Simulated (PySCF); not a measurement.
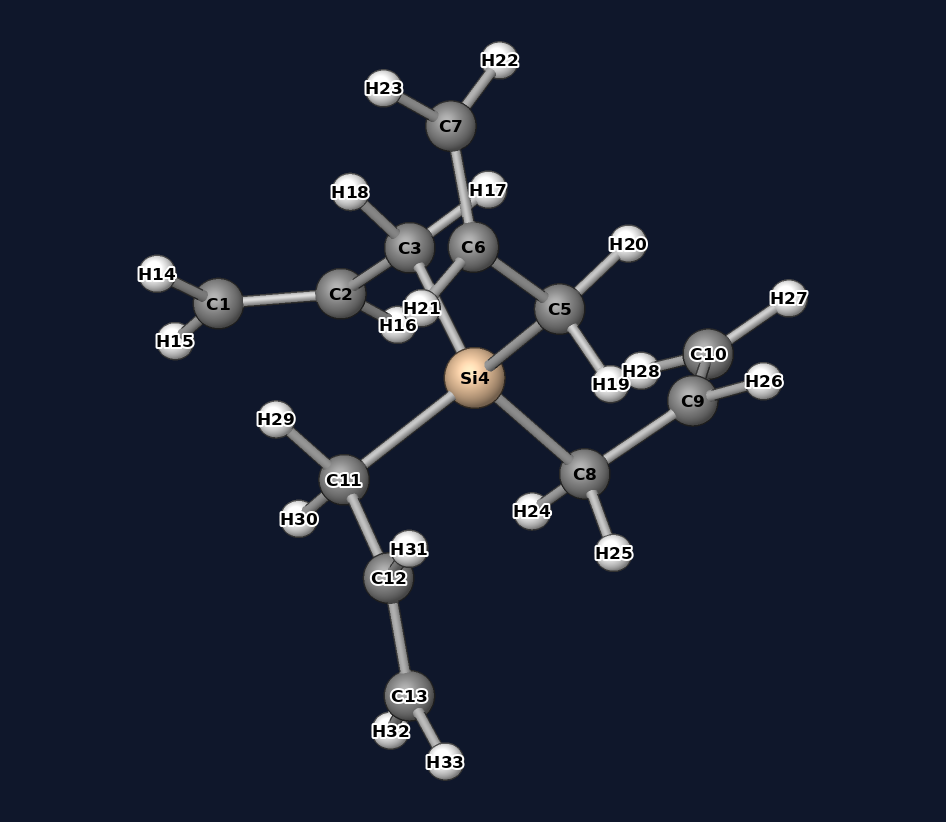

The questions are on isotropic NMR shieldings of the H atoms. The geometry was computed by an optimisation with PBE0-D3(BJ)/def2-SVP. No frequency run is at hand to confirm it as a minimum. Level of theory: GIAO WP04/pcSseg-1 NMR shielding, non-relativistic, gas phase (PySCF 2.14.0).

List the isotropic NMR shieldings of the H atoms.

```csv
atom,σ (ppm)
H14,26.77
H15,26.69
H16,25.93
H17,30.07
H18,30.02
H19,30.12
H20,30.16
H21,25.94
H22,26.72
H23,26.63
H24,30.21
H25,29.94
H26,26.08
H27,26.62
H28,26.61
H29,30.18
H30,30.03
H31,25.95
H32,26.73
H33,26.66
```

Run time: the WP04/pcSseg-1 NMR shielding run behind this (33 atoms in its input) took 2.1 min on one thread of Arm Neoverse V1, with a peak memory of 2.2 GiB. The host was shared, so the time is rough.
